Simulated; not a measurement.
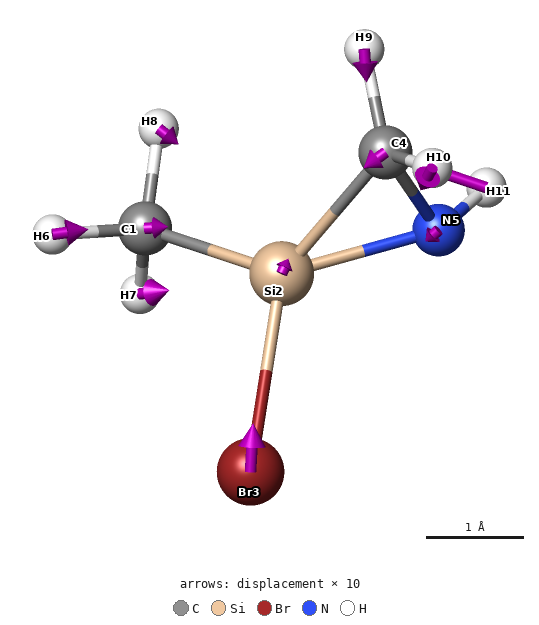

This is a relaxation of C2H6BrNSi. The starting structure is drawn; purple arrows show the displacements, magnified 10 times. The two geometries are superimposed by the best rigid fit.

The picture is a ball-and-stick view, seen at a tilt.

The start comes from PBE-D4/def2-SVP.

Theory: RKS PBE0-D4/def2-TZVP.

Input
```yaml
crystal:
  periodic: [false, false, false]
  atoms:
    - {symbol: C, position_ang: [-1.105326, -0.999223, 0.849696]}
    - {symbol: Si, position_ang: [0.498187, -0.218243, 0.279012]}
    - {symbol: Br, position_ang: [2.210392, -1.050971, 1.460310]}
    - {symbol: C, position_ang: [0.560851, 1.426782, -0.582702]}
    - {symbol: N, position_ang: [0.826868, 0.176680, -1.363909]}
    - {symbol: H, position_ang: [-1.257106, -0.832861, 1.934874]}
    - {symbol: H, position_ang: [-1.093818, -2.093135, 0.670785]}
    - {symbol: H, position_ang: [-1.954063, -0.553124, 0.293877]}
    - {symbol: H, position_ang: [-0.400358, 1.957485, -0.758021]}
    - {symbol: H, position_ang: [1.415698, 2.128278, -0.504301]}
    - {symbol: H, position_ang: [0.364176, 0.001433, -2.259121]}
basis:
  gaussian: {orbitals: def2-TZVP}
hamiltonian: {xc: pbe0, dispersion: d4}
relax: {f_tol: 0.005, max_steps: 150}
```

Run as
```bash
dft run in.yaml --threads 4 --pin off --events-out ev --progress --plain --max-ram 10444MiB
```

> Describe the change and its energy.

After 9 accepted moves (10 points after the start) the energy has fallen by 6.89 kJ/mol. Largest force component: 0.7 eV/Å at the start, 0.0036 eV/Å at the end. The line search rejected the trial step at point 8 of the run, counted from 0. The atom that moves furthest after the best rigid fit is H11 (0.081 Å). Largest moves by element: H 0.081 Å, Br 0.051 Å, C 0.028 Å, N 0.019 Å, Si 0.017 Å. Among the contacts that change: Si2–C4 1.858 → 1.822 Å, Si2–Br3 2.241 → 2.212 Å, Si2–N5 1.721 → 1.695 Å, C1–Si2 1.873 → 1.851 Å. Among the angles between lasting bonds that change: Si2–N5–H11 135.2° → 132.0°, C4–N5–H11 121.3° → 119.1°. The run took 60 s on 4 threads of Arm Neoverse V1, on a shared host.
